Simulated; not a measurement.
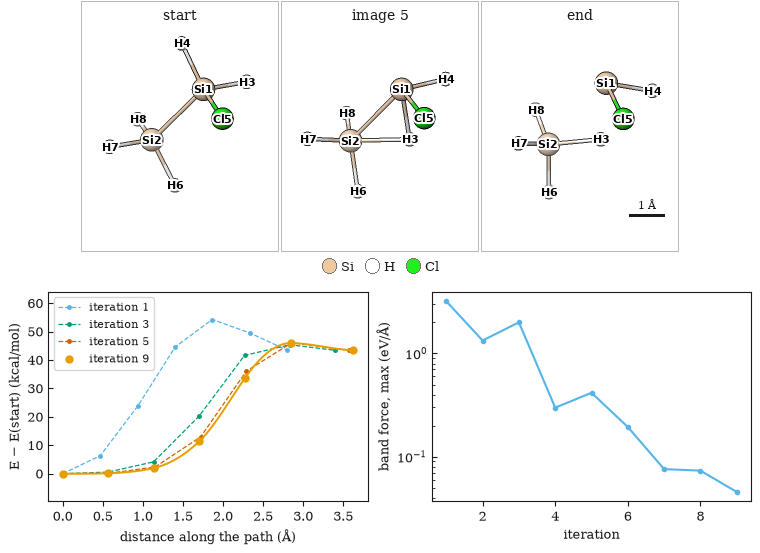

A search for the minimum-energy path of Si$_{2}$H$_{5}$Cl by the nudged elastic band. Images are numbered from 0 (start) to 6 (end). The plot follows the band through its iterations. A ball-and-stick model, seen from a free direction.

Method: RKS PBE0-D4/def2-SVP.

The input:
```yaml
crystal:
  periodic: [false, false, false]
  atoms:
    - {symbol: Si, position_ang: [-0.941191, -0.170588, -0.616033]}
    - {symbol: Si, position_ang: [0.938781, 0.072118, 0.752517]}
    - {symbol: H, position_ang: [-1.066620, -1.554340, -1.139822]}
    - {symbol: H, position_ang: [-2.192920, 0.187172, 0.098125]}
    - {symbol: Cl, position_ang: [-0.754220, 1.099402, -2.232517]}
    - {symbol: H, position_ang: [2.162902, -0.273749, -0.015465]}
    - {symbol: H, position_ang: [1.032063, 1.476753, 1.228123]}
    - {symbol: H, position_ang: [0.821203, -0.836766, 1.924973]}
basis:
  gaussian: {orbitals: def2-SVP}
hamiltonian: {xc: pbe0, dispersion: d4}
neb:
  images: 5
  climbing: true
  max_iterations: 40
  initial_path: idpp
  final_atoms:
    - {symbol: Si, position_ang: [-1.532001, 0.565216, -0.177811]}
    - {symbol: Si, position_ang: [0.974699, -0.182359, 0.626525]}
    - {symbol: H, position_ang: [-0.107925, -0.637445, -0.379719]}
    - {symbol: H, position_ang: [-2.131223, -0.757268, -0.631248]}
    - {symbol: Cl, position_ang: [-1.189122, 1.382039, -2.085511]}
    - {symbol: H, position_ang: [2.070825, -1.109106, 0.228890]}
    - {symbol: H, position_ang: [1.393894, 1.218188, 0.417320]}
    - {symbol: H, position_ang: [0.520854, -0.479265, 2.001455]}
```

Command:
```bash
dft run in.yaml --threads 2 --pin off --events-out ev --progress --plain --max-ram 4352MiB
```

> Did the band converge, and can the barrier be trusted?

The run is converged, with reservations. The band converged in 9 iterations. The largest component of the band force went from 3.2 to 0.046 eV/Å. The climbing image converged on the top of the path. Its curvatures weren't checked. The largest force component is 0.22 eV/Å at the start and 0.15 eV/Å at the end; unless such forces sit on atoms held in place, that end is no minimum, and the barrier measured from it can be far off. The first iteration put the highest image at 54.3 kcal/mol. Forward barrier 46.0 kcal/mol, backward barrier 2.5 kcal/mol, with image 5 at the top; the reaction energy is +43.4 kcal/mol.

Timing: the run behind this (8 atoms in its input) needed 1.7 min of wall time on 2 threads of Intel Xeon Platinum 8488C. The host was shared with other jobs. The program was a development build.
